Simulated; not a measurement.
# CH4ClInO2 (SMILES O[CH2][In]([OH])[Cl]): what the fields show

Input file:

```
crystal:
  periodic: [false, false, false]
  atoms:
    - {symbol: O, position_ang: [1.417031, -0.528727, -1.428102]}
    - {symbol: C, position_ang: [0.892914, -1.019203, -0.229739]}
    - {symbol: In, position_ang: [-0.719016, 0.275206, 0.421950]}
    - {symbol: O, position_ang: [-2.451255, 0.311557, 1.352753]}
    - {symbol: Cl, position_ang: [-0.104538, 2.445569, -0.329050]}
    - {symbol: H, position_ang: [1.637833, 0.403859, -1.328225]}
    - {symbol: H, position_ang: [1.630896, -1.067104, 0.578879]}
    - {symbol: H, position_ang: [0.511179, -2.022868, -0.411662]}
    - {symbol: H, position_ang: [-2.815035, 1.201710, 1.373186]}
basis:
  gaussian: {orbitals: def2-TZVPP}
hamiltonian: {xc: pbe0, dispersion: d4}
output: {orbitals: {seedname: orbitals}}
```

Launched as:

```sh
dft run in.yaml --threads 4 --pin off --events-out ev --progress --plain --max-ram 10444MiB
```

Geometry: PBE0-D4/def2-TZVP; core potentials replace the inner electrons of In.

The calculation used RKS PBE0-D4/def2-TZVPP.

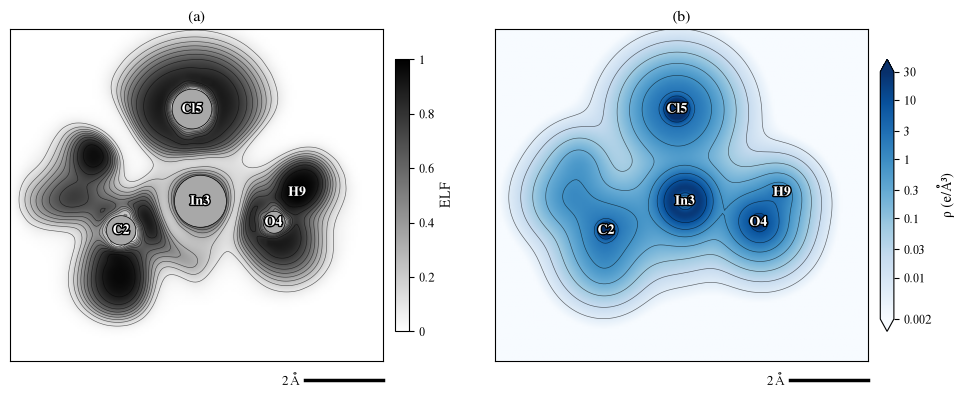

Figure 1. (a) electron localisation function; (b) electron density on the plane of atoms C2, In3 and O4. Grey discs cover the atomic cores in the ELF map.

**Read the bonding off the picture.**

Atoms in the plane: C, In, O, Cl and H.
In–O (1.97 Å): the density is about 0.83 e/Å³ at the midpoint; the ELF peaks at about 0.80 in the valence shell of O, 0.6 Å from its nucleus, and drops to about 0.15 between the two atoms.
C–In (2.17 Å): ρ at the midpoint is about 0.69 e/Å³; the ELF peaks at about 0.90 in the valence shell of C, 0.7 Å from its nucleus, and drops to about 0.20 between the two atoms.
In–Cl (2.38 Å): ρ is about 0.53 e/Å³ halfway; the ELF peaks at about 0.80 in the valence shell of Cl, 0.8 Å from its nucleus, and drops to about 0.15 between the two atoms.
O–H (0.96 Å): ρ at the midpoint is about 3.8 e/Å³; the ELF climbs to about 1 towards the hydrogen, as it does in any bond to H: an ordinary covalent bond to hydrogen.
The ELF also peaks beside O4 and Cl5, away from the bonds: lone-pair regions.

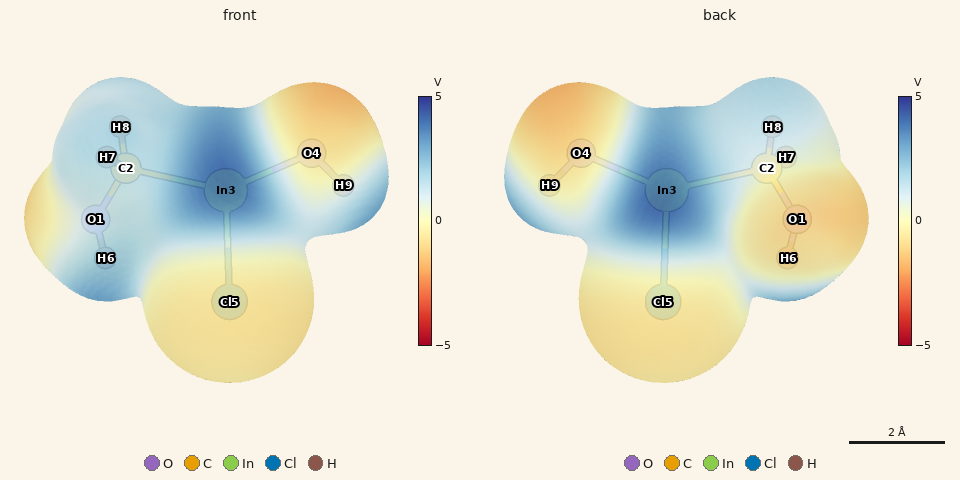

Figure 2. The electrostatic potential painted on the density surface at 0.004 e/bohr³, seen from the front and from behind; the colour scale runs from red (negative) to blue (positive).

**Which sites attract a positive test charge, and which a negative one?**

A positive charge is drawn to the negative regions and a negative charge to the positive ones. The most negative region (about −1.7 V) lies over O4, the most positive (about +4.1 V) over In3. O4 is a likely acceptor of a hydrogen bond.

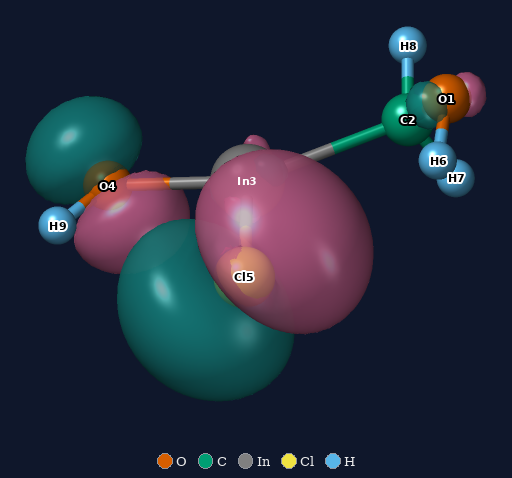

Figure 3. The HOMO−1 at ±0.1 Å⁻³ᐟ² (teal and pink are the two phases), seen at an oblique angle.

**Describe this orbital and give its energy.**

Its weight (Hirshfeld) is mainly on Cl5 (about 75 %) and O4 (about 15 %); largely a lone pair of Cl5. Its energy is −8.63 eV.

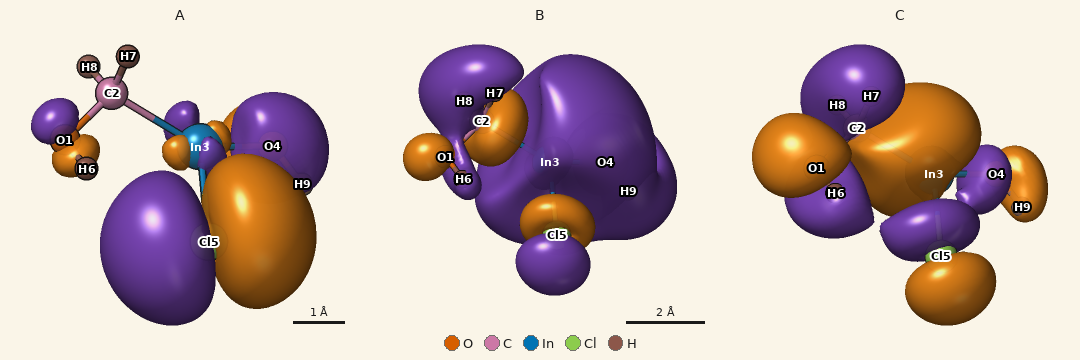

Figure 4. Three frontier orbitals at ±0.05 Å⁻³ᐟ² (orange and purple are the two phases), in no order.

**Order the three orbitals by energy and name them.**

A is the HOMO−1 (−8.63 eV). By Hirshfeld shares it lies mainly on Cl5 (about 75 %) and O4 (about 15 %); largely a lone pair of Cl5. C is the HOMO (−7.64 eV). It lies mainly on O1 (about 35 %), C2 (about 20 %), In3 (about 20 %) and Cl5 (about 10 %). B is the LUMO (−1.52 eV). It lies mainly on In3 (about 50 %), C2 (about 15 %), O4 (about 15 %) and Cl5 (about 10 %).

**What is the HOMO–LUMO gap?**

6.12 eV between the orbital energies.

The PBE0-D4/def2-TZVPP single point behind this (9 atoms in its input) took 3.1 s (wall time) on 4 threads of Arm Neoverse V2. The host was shared, and the program was a development build.
